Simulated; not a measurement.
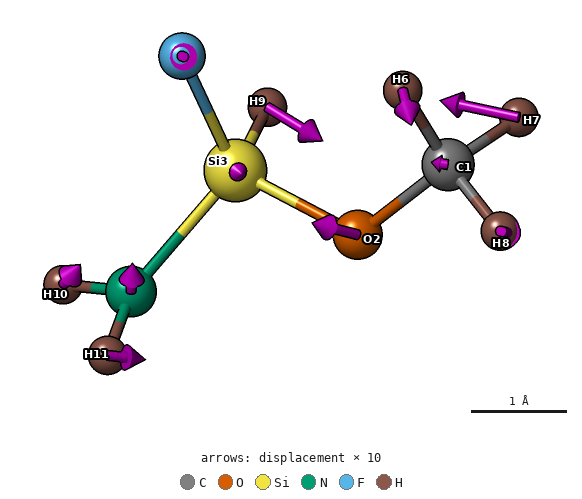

A relaxation of CH6FNOSi. The starting structure is drawn; purple arrows show the displacements, magnified 10 times. The two geometries are superimposed by the best rigid fit.

A ball-and-stick model, seen at a tilt.

The start comes from PBE-D4/def2-SVP.

Computed with an electronic-structure code, RKS PBE0-D4/def2-TZVP. (force threshold 0.005 eV/Å; at most 150 steps)

**Describe the change and its energy.**

The atom that moves furthest after the best rigid fit is an H atom (0.091 Å). Largest moves by element: H 0.091 Å, O 0.065 Å, F 0.063 Å, N 0.039 Å, Si 0.022 Å, C 0.019 Å. Near-neighbour distances that change, for instance: F–Si 1.648 → 1.604 Å, O–Si 1.665 → 1.626 Å, N–Si 1.708 → 1.685 Å, C–H 1.114 → 1.095 Å. The energy falls by 9.53 kJ/mol in 11 accepted moves (12 points after the start). The largest force component goes from 0.9 to 0.0036 eV/Å. The line search rejected the trial step at point 5 of the run, counted from 0. The forces were under the threshold at step 9 (counted from 0), but the run went on from there. The run took about 90 core-seconds on a shared host.
